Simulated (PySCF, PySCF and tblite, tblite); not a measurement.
# C6H7BrF+: a path driven as rotation about a bond, and NMR exchange

Aim: the barrier and rate of rotation about a bond in C6H7BrF+ (`C=C(F)/C=C\[CH+]CBr`), and what it does to NMR lines.

Programs: PySCF 2.14.0 with density-fitted response routines of our own, and tblite 0.8.0. All values are computed, except where a source is named. Atoms count from 0 throughout.

### Step 1. The molecule as given

15 atoms, charge 1, multiplicity 1; geometry from: force field or distance geometry start.

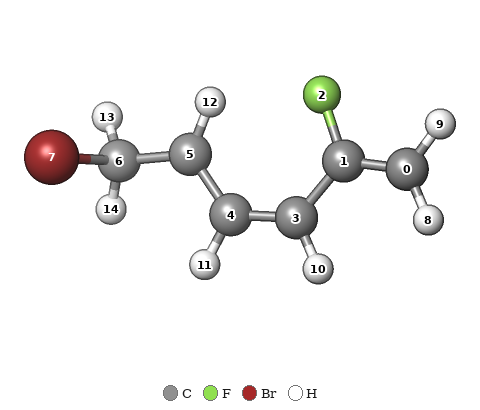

The starting geometry (carbon grey, fluorine green, bromine red, hydrogen white), atoms numbered.

### Step 2. GFN2-xTB relaxation, start minimum

What the job is given:

```
{"job": {"xc": "GFN2-xTB", "basis": "xTB", "kind": "relax"}, "charge": 1, "multiplicity": 1}
C     -3.133800     0.435300    -0.026700
C     -1.855000     0.184400     0.186600
F     -1.474300    -0.138200     1.459800
C     -0.842200     0.215600    -0.846400
C      0.480200     0.000000    -0.726300
C      1.231400    -0.284200     0.458500
C      2.694200    -0.568000     0.394200
Br     3.664300     1.089700     0.718000
H     -3.518000     0.691900    -1.006000
H     -3.852400     0.394000     0.800900
H     -1.223300     0.424900    -1.837700
H      1.063000     0.065000    -1.649600
H      0.752200    -0.283600     1.443100
H      2.996900    -1.270700     1.180300
H      3.012200    -0.948100    -0.570800
```

On the command line:

```sh
$ OMP_NUM_THREADS=1 python ens_run.py task.json out
```

One launch serves the whole session.

Standard output:

```text
step      E/eV     max force
  0    -671.46203    3.246
  1    -671.59997    1.338
  2    -671.64416    0.500
  3    -671.66325    0.349
  4    -671.67540    0.355
  5    -671.68484    0.373
  6    -671.69272    0.370
  7    -671.70343    0.326
  8    -671.71398    0.267
  9    -671.72367    0.287
 10    -671.73296    0.328
 11    -671.74134    0.233
 12    -671.74667    0.170
 13    -671.74956    0.110
 14    -671.75128    0.093
 15    -671.75275    0.100
 16    -671.75406    0.091
 17    -671.75501    0.081
 18    -671.75577    0.075
 19    -671.75658    0.094
 20    -671.75762    0.096
 21    -671.75888    0.098
 22    -671.76022    0.114
 23    -671.76144    0.103
 24    -671.76246    0.077
 25    -671.76325    0.060
 26    -671.76380    0.056
 27    -671.76420    0.047
 28    -671.76454    0.050
 29    -671.76489    0.048
 30    -671.76522    0.049
 31    -671.76551    0.041
 32    -671.76579    0.044
 33    -671.76613    0.048
 34    -671.76652    0.043
 35    -671.76687    0.045
 36    -671.76714    0.039
 37    -671.76736    0.038
 38    -671.76760    0.043
 39    -671.76785    0.037
 40    -671.76810    0.042
 41    -671.76838    0.039
 42    -671.76873    0.052
 43    -671.76917    0.060
 44    -671.76964    0.050
 45    -671.77009    0.048
 46    -671.77059    0.059
 47    -671.77123    0.078
 48    -671.77197    0.077
 49    -671.77257    0.052
 50    -671.77289    0.039
 51    -671.77310    0.036
 52    -671.77334    0.038
 53    -671.77360    0.040
 54    -671.77377    0.030
 55    -671.77387    0.026
 56    -671.77396    0.026
 57    -671.77413    0.048
 58    -671.77443    0.072
 59    -671.77484    0.081
 60    -671.77520    0.052
 61    -671.77542    0.036
 62    -671.77556    0.028
 63    -671.77566    0.026
 64    -671.77573    0.020
 65    -671.77575    0.010
 66    -671.77576    0.008
 67    -671.77577    0.007
 68    -671.77578    0.006
 69    -671.77578    0.006
 70    -671.77579    0.004
 71    -671.77579    0.002
```

The energy fell by 0.314 eV, and the atoms moved 0.22 Å (root mean square).

### Step 3. Relaxed scan, rotation

What the job is given:

```
{"job": {"xc": "GFN2-xTB", "basis": "xTB", "coordinate": [["t", [3, 4, 5, 6], 0.25], ["t", [3, 4, 5, 12], 0.25], ["t", [11, 4, 5, 6], 0.25], ["t", [11, 4, 5, 12], 0.25]], "kind": "drive"}, "charge": 1, "multiplicity": 1}
C     -3.093170     0.514725     0.013729
C     -1.785061     0.238506     0.202903
F     -1.355683     0.027672     1.452043
C     -0.829985     0.166821    -0.848093
C      0.526440    -0.100885    -0.774078
C      1.238408    -0.412439     0.372980
C      2.688154    -0.628108     0.373005
Br     3.076103     1.236981     0.970072
H     -3.496442     0.692211    -0.967500
H     -3.766958     0.564449     0.854973
H     -1.243587     0.348839    -1.832053
H      1.073601    -0.074440    -1.709219
H      0.743692    -0.478800     1.334514
H      3.068440    -1.305665     1.133872
H      3.151636    -0.781878    -0.599063
```

Standard output:

```text
point  coordinate     E/eV
  0    -73.500     -671.74456
  1    -59.000     -671.65578
  2    -44.500     -671.50852
  3    -29.700     -671.31175
  4    -13.900     -671.15145
  5      1.600     -671.07085
  6     17.100     -671.04376
  7     33.800     -671.20194
  8     48.500     -671.38160
  9     62.900     -671.50929
 10     77.200     -671.56351
 11     91.500     -671.53889
```

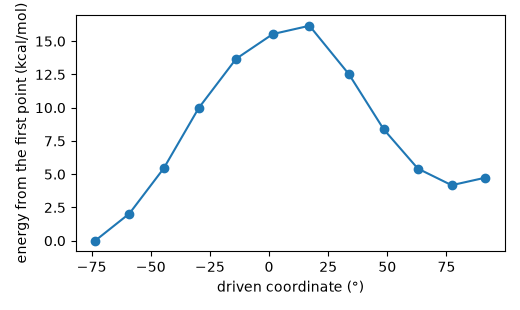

Energy along the scan.

### Step 4. Nudged elastic band, leg 1

The job, as its differences from that of step 3:

```diff
@@ -1,2 +1,2 @@
-{"job": {"xc": "GFN2-xTB", "basis": "xTB", "coordinate": [["t", [3, 4, 5, 6], 0.25], ["t", [3, 4, 5, 12], 0.25], ["t", [11, 4, 5, 6], 0.25], ["t", [11, 4, 5, 12], 0.25]], "kind": "drive"}, "charge": 1, "multiplicity": 1}
+{"job": {"xc": "GFN2-xTB", "basis": "xTB", "kind": "neb"}, "charge": 1, "multiplicity": 1}
 C     -3.093170     0.514725     0.013729
```

Standard output:

```text
image   E - E0 / eV
  0       0.0000
  1       0.0643
  2       0.3116
  3       0.7124
  4       0.5873
  5       0.2957
  6       0.2101
```

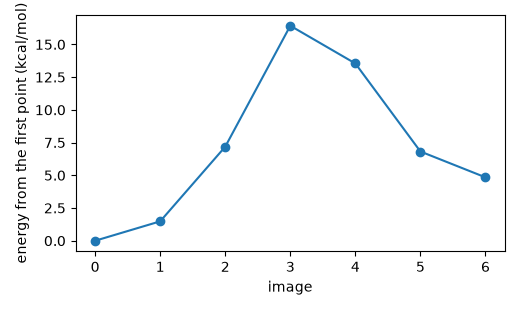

Energy along the band.

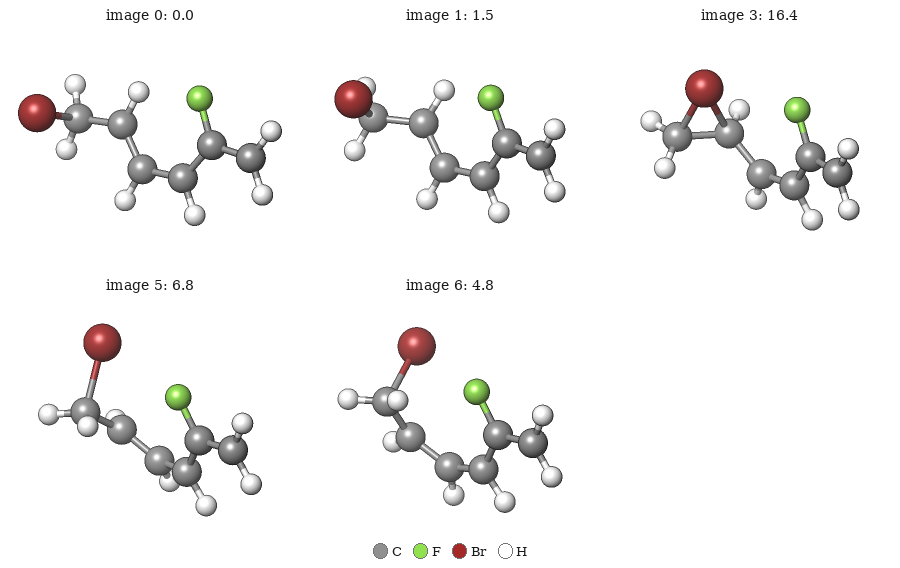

Images along the band, with energies in kcal/mol.

### Step 5. Saddle search, leg 1

What the job is given:

```
{"job": {"xc": "GFN2-xTB", "basis": "xTB", "kind": "saddle"}, "charge": 1, "multiplicity": 1}
C     -2.747468     1.119679    -0.005076
C     -1.639309     0.414798     0.190074
F     -1.183573     0.228981     1.455665
C     -0.854236    -0.234382    -0.839283
C      0.359576    -0.776061    -0.740267
C      1.367268    -0.885978     0.313715
C      2.569706    -0.029480     0.325126
Br     1.519363     0.450526     1.903532
H     -3.140474     1.277841    -0.991338
H     -3.274367     1.555990     0.824894
H     -1.354573    -0.289253    -1.795638
H      0.760827    -1.298810    -1.609083
H      1.473859    -1.878341     0.753633
H      3.532702    -0.452144     0.594098
H      2.610699     0.796633    -0.380052
```

Standard output:

```text
step      E/eV     max force
  0    -671.06342   0.0657
  1    -671.05192   0.0922
  2    -671.04360   0.1392
  3    -671.04411   0.1251
  4    -671.04439   0.0300
  5    -671.04449   0.0248
  6    -671.04451   0.0010
lowest wavenumbers (cm-1): -110.1 37.9 119.4 160.2 208.4 282.0
```

Point group C1; 1 imaginary mode, 110i cm⁻¹, carried by C6, C4, H11, Br7. Steps downhill from it reached both ends.

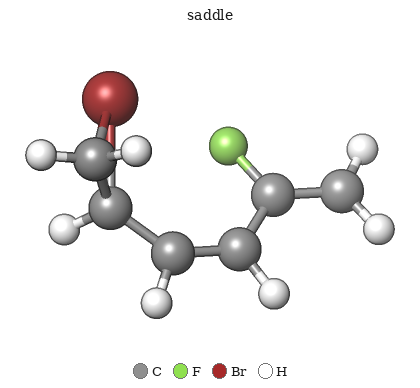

The saddle point.

### Step 6. Shieldings, start: revPBE/pcSseg-1

What the job is given:

```
{"job": {"kind": "nmr", "xc": "revPBE", "basis": "pcSseg-1", "pop": false}, "charge": 1, "multiplicity": 1}
C     -3.093170     0.514725     0.013729
C     -1.785061     0.238506     0.202903
F     -1.355683     0.027672     1.452043
C     -0.829985     0.166821    -0.848093
C      0.526440    -0.100885    -0.774078
C      1.238408    -0.412439     0.372980
C      2.688154    -0.628108     0.373005
Br     3.076103     1.236981     0.970072
H     -3.496442     0.692211    -0.967500
H     -3.766958     0.564449     0.854973
H     -1.243587     0.348839    -1.832053
H      1.073601    -0.074440    -1.709219
H      0.743692    -0.478800     1.334514
H      3.068440    -1.305665     1.133872
H      3.151636    -0.781878    -0.599063
```

Standard output:

```text
coarse grid: 61016 points
cycle   1  E = -2905.8361082383  dE = -1.333e-01  |g| = 9.683e-01  |ddm| = 3.731e+00
cycle   2  E = -2905.5812186100  dE =  2.549e-01  |g| = 1.226e+00  |ddm| = 1.460e+00
cycle   3  E = -2905.7338770620  dE = -1.527e-01  |g| = 6.798e-01  |ddm| = 1.686e+00
cycle   4  E = -2905.8681521441  dE = -1.343e-01  |g| = 3.283e-01  |ddm| = 1.026e+00
cycle   5  E = -2905.8954120445  dE = -2.726e-02  |g| = 1.201e-01  |ddm| = 4.432e-01
cycle   6  E = -2905.8994653787  dE = -4.053e-03  |g| = 4.221e-02  |ddm| = 1.350e-01
cycle   7  E = -2905.8998542273  dE = -3.888e-04  |g| = 1.269e-02  |ddm| = 4.110e-02
cycle   8  E = -2905.8998808510  dE = -2.662e-05  |g| = 6.825e-03  |ddm| = 1.355e-02
cycle   9  E = -2905.8998941384  dE = -1.329e-05  |g| = 1.496e-03  |ddm| = 6.448e-03
cycle  10  E = -2905.8998947534  dE = -6.150e-07  |g| = 6.672e-04  |ddm| = 2.107e-03
final grid: 129536 points
cycle  11  E = -2905.8999465893  dE =  6.868e-07  |g| = 1.769e-03  |ddm| = 3.870e-03
cycle  12  E = -2905.8999403683  dE =  6.221e-06  |g| = 4.827e-03  |ddm| = 6.684e-03
cycle  13  E = -2905.8999474304  dE = -7.062e-06  |g| = 5.351e-04  |ddm| = 5.043e-03
cycle  14  E = -2905.8999475068  dE = -7.645e-08  |g| = 1.419e-04  |ddm| = 6.108e-04
cycle  15  E = -2905.8999475139  dE = -7.053e-09  |g| = 4.086e-05  |ddm| = 2.170e-04
cycle  16  E = -2905.8999475145  dE = -6.021e-10  |g| = 6.424e-06  |ddm| = 5.150e-05
converged SCF energy = -2905.8999475145

GIAO shielding tensors (ppm)
atom      isotropic    diamagn.    paramagn.     s11        s22        s33       span
  0 C       26.837     253.943    -227.106    -66.468     -3.319    150.298    216.766
  1 C        8.571     248.284    -239.713    -70.988     27.132     69.569    140.556
  2 F      241.146     477.126    -235.981    130.721    224.647    368.069    237.348
  3 C       12.126     256.807    -244.680    -90.622    -15.196    142.197    232.819
  4 C       49.322     253.249    -203.927    -36.873     35.715    149.124    185.996
  5 C       16.191     252.880    -236.689    -85.627    -22.469    156.667    242.294
  6 C      128.496     249.415    -120.919    104.081    122.936    158.470     54.389
  7 Br    1423.932    3121.386   -1697.454    226.747   1588.668   2456.381   2229.635
  8 H       24.438      28.421      -3.983     20.554     24.634     28.126      7.571
  9 H       24.081      26.929      -2.848     20.581     23.779     27.883      7.302
 10 H       23.774      31.874      -8.100     20.928     22.418     27.977      7.049
 11 H       24.730      31.332      -6.602     21.948     22.605     29.636      7.688
 12 H       22.823      31.931      -9.108     17.900     21.397     29.173     11.273
 13 H       26.604      26.636      -0.032     22.014     23.902     33.895     11.881
 14 H       26.998      27.927      -0.929     22.714     24.271     34.009     11.294
```

Wall time 42 s (1 thread of Intel Xeon Platinum 8488C, shared host); peak memory 0.73 GiB.

In short: HOMO -11.19 eV, LUMO -9.31 eV.

### Step 7. Shieldings, saddle of leg 1: revPBE/pcSseg-1

What the job is given:

```
{"job": {"kind": "nmr", "xc": "revPBE", "basis": "pcSseg-1", "pop": false}, "charge": 1, "multiplicity": 1}
C     -2.739026     1.153133    -0.041664
C     -1.625331     0.465327     0.187277
F     -1.167937     0.350466     1.457769
C     -0.850606    -0.236803    -0.813713
C      0.342272    -0.826751    -0.710229
C      1.405646    -0.925750     0.279725
C      2.536172     0.021932     0.345384
Br     1.539687     0.249101     2.014117
H     -3.139654     1.255332    -1.032544
H     -3.263851     1.632913     0.765838
H     -1.365415    -0.325726    -1.760156
H      0.679287    -1.428664    -1.556931
H      1.620260    -1.943183     0.608780
H      3.537566    -0.357440     0.526893
H      2.490931     0.916112    -0.270548
```

Standard output:

```text
coarse grid: 61016 points
cycle   1  E = -2905.7464034007  dE =  4.479e-02  |g| = 1.070e+00  |ddm| = 3.834e+00
cycle   2  E = -2904.5133176859  dE =  1.233e+00  |g| = 1.932e+00  |ddm| = 3.361e+00
cycle   3  E = -2905.5961116450  dE = -1.083e+00  |g| = 9.108e-01  |ddm| = 3.396e+00
cycle   4  E = -2905.8159106029  dE = -2.198e-01  |g| = 3.854e-01  |ddm| = 9.930e-01
cycle   5  E = -2905.8313022460  dE = -1.539e-02  |g| = 2.735e-01  |ddm| = 5.627e-01
cycle   6  E = -2905.8523392444  dE = -2.104e-02  |g| = 1.185e-01  |ddm| = 3.314e-01
cycle   7  E = -2905.8555821555  dE = -3.243e-03  |g| = 4.038e-02  |ddm| = 1.220e-01
cycle   8  E = -2905.8559615271  dE = -3.794e-04  |g| = 1.783e-02  |ddm| = 4.917e-02
cycle   9  E = -2905.8560380881  dE = -7.656e-05  |g| = 3.401e-03  |ddm| = 1.744e-02
cycle  10  E = -2905.8560407385  dE = -2.650e-06  |g| = 1.526e-03  |ddm| = 3.954e-03
final grid: 129536 points
cycle  11  E = -2905.8560452405  dE =  3.021e-06  |g| = 3.634e-03  |ddm| = 6.215e-03
cycle  12  E = -2905.8560243075  dE =  2.093e-05  |g| = 9.301e-03  |ddm| = 1.320e-02
cycle  13  E = -2905.8560485284  dE = -2.422e-05  |g| = 1.336e-03  |ddm| = 9.873e-03
cycle  14  E = -2905.8560490102  dE = -4.818e-07  |g| = 1.953e-04  |ddm| = 1.300e-03
cycle  15  E = -2905.8560490202  dE = -1.002e-08  |g| = 3.548e-05  |ddm| = 1.967e-04
cycle  16  E = -2905.8560490205  dE = -3.024e-10  |g| = 1.092e-05  |ddm| = 4.139e-05
converged SCF energy = -2905.8560490205

GIAO shielding tensors (ppm)
atom      isotropic    diamagn.    paramagn.     s11        s22        s33       span
  0 C       62.200     255.186    -192.986    -30.607     63.836    153.371    183.979
  1 C       15.635     247.787    -232.152    -69.550     54.915     61.540    131.090
  2 F      243.031     479.447    -236.416    166.377    228.382    334.333    167.956
  3 C       48.571     256.064    -207.493    -43.068     42.715    146.067    189.136
  4 C       64.678     254.983    -190.305     -3.830     66.645    131.218    135.048
  5 C       67.145     250.955    -183.810    -22.775     73.813    150.398    173.174
  6 C      121.102     254.219    -133.116     83.511    121.347    158.449     74.938
  7 Br    2300.745    3123.019    -822.274   1623.726   2074.905   3203.602   1579.875
  8 H       25.927      29.495      -3.568     22.996     25.126     29.658      6.663
  9 H       25.614      28.204      -2.590     22.481     24.457     29.904      7.423
 10 H       25.056      30.967      -5.911     22.616     24.560     27.992      5.376
 11 H       25.477      28.780      -3.304     21.643     25.531     29.255      7.612
 12 H       24.583      27.855      -3.273     18.953     24.134     30.662     11.709
 13 H       26.666      27.069      -0.403     21.356     23.405     35.236     13.880
 14 H       27.089      29.207      -2.118     22.780     24.263     34.222     11.442
```

Run time: 43 s. Hardware: 1 thread of Intel Xeon Platinum 8488C, shared host; peak memory 0.74 GiB.

In short: HOMO -10.08 eV, LUMO -8.18 eV.

### Step 8. Shieldings, end: revPBE/pcSseg-1

What the job is given:

```
{"job": {"kind": "nmr", "xc": "revPBE", "basis": "pcSseg-1", "pop": false}, "charge": 1, "multiplicity": 1}
C     -2.507069     1.294074    -0.158470
C     -1.332665     0.659388     0.039620
F     -0.602853     1.001739     1.107779
C     -0.837825    -0.368056    -0.809911
C      0.312850    -1.134275    -0.745173
C      1.519836    -0.986244    -0.079831
C      2.075928     0.169996     0.633745
Br     1.703741    -0.629116     2.420411
H     -3.143392     1.058757    -0.992802
H     -2.832555     2.063724     0.523812
H     -1.535377    -0.634847    -1.595001
H      0.274097    -2.025125    -1.365883
H      2.190481    -1.837736    -0.134062
H      3.154562     0.281791     0.543301
H      1.555878     1.118567     0.550367
```

Standard output:

```text
coarse grid: 61016 points
cycle   1  E = -2905.8254199540  dE = -1.209e-01  |g| = 9.693e-01  |ddm| = 3.755e+00
cycle   2  E = -2905.5918108735  dE =  2.336e-01  |g| = 1.202e+00  |ddm| = 1.475e+00
cycle   3  E = -2905.7303119526  dE = -1.385e-01  |g| = 6.689e-01  |ddm| = 1.682e+00
cycle   4  E = -2905.8549885344  dE = -1.247e-01  |g| = 3.393e-01  |ddm| = 1.019e+00
cycle   5  E = -2905.8852067883  dE = -3.022e-02  |g| = 1.122e-01  |ddm| = 4.508e-01
cycle   6  E = -2905.8886541099  dE = -3.447e-03  |g| = 4.021e-02  |ddm| = 1.297e-01
cycle   7  E = -2905.8889801931  dE = -3.261e-04  |g| = 1.340e-02  |ddm| = 4.116e-02
cycle   8  E = -2905.8890151059  dE = -3.491e-05  |g| = 7.768e-03  |ddm| = 1.690e-02
cycle   9  E = -2905.8890317586  dE = -1.665e-05  |g| = 1.754e-03  |ddm| = 7.088e-03
cycle  10  E = -2905.8890325415  dE = -7.828e-07  |g| = 8.740e-04  |ddm| = 2.831e-03
final grid: 129536 points
cycle  11  E = -2905.8890790347  dE =  1.314e-06  |g| = 2.328e-03  |ddm| = 6.009e-03
cycle  12  E = -2905.8890672566  dE =  1.178e-05  |g| = 6.550e-03  |ddm| = 9.610e-03
cycle  13  E = -2905.8890805067  dE = -1.325e-05  |g| = 7.944e-04  |ddm| = 7.112e-03
cycle  14  E = -2905.8890807057  dE = -1.991e-07  |g| = 2.492e-04  |ddm| = 1.073e-03
cycle  15  E = -2905.8890807261  dE = -2.040e-08  |g| = 5.379e-05  |ddm| = 3.551e-04
cycle  16  E = -2905.8890807271  dE = -1.011e-09  |g| = 1.651e-05  |ddm| = 7.036e-05
cycle  17  E = -2905.8890807272  dE = -7.367e-11  |g| = 3.680e-06  |ddm| = 1.908e-05
converged SCF energy = -2905.8890807272

GIAO shielding tensors (ppm)
atom      isotropic    diamagn.    paramagn.     s11        s22        s33       span
  0 C       25.160     254.924    -229.764    -68.302     -6.707    150.491    218.794
  1 C       11.360     247.459    -236.099    -68.634     29.743     72.970    141.604
  2 F      241.782     477.751    -235.968    138.323    231.504    355.520    217.197
  3 C       14.693     259.121    -244.427    -81.191    -14.229    139.499    220.690
  4 C       53.438     252.356    -198.918    -39.003     46.436    152.881    191.884
  5 C       21.749     255.266    -233.517    -80.048     -9.081    154.376    234.424
  6 C      128.047     249.682    -121.635     99.212    121.947    162.981     63.769
  7 Br    1279.403    3122.181   -1842.778   -172.405   1679.424   2331.189   2503.594
  8 H       24.455      28.574      -4.119     20.657     24.565     28.143      7.486
  9 H       24.066      27.768      -3.702     20.242     23.633     28.324      8.082
 10 H       24.050      31.048      -6.998     21.798     22.447     27.905      6.107
 11 H       24.502      28.552      -4.051     21.551     24.604     27.350      5.799
 12 H       24.156      28.454      -4.298     19.675     23.421     29.370      9.695
 13 H       26.608      26.755      -0.148     21.781     23.826     34.216     12.435
 14 H       26.701      30.447      -3.746     22.621     25.599     31.884      9.263
```

Run time: 46 s. Hardware: 1 thread of Intel Xeon Platinum 8488C, shared host; peak memory 0.77 GiB.

This run: HOMO -11.16 eV, LUMO -9.39 eV.

(Part 1 of 2 ends here.)
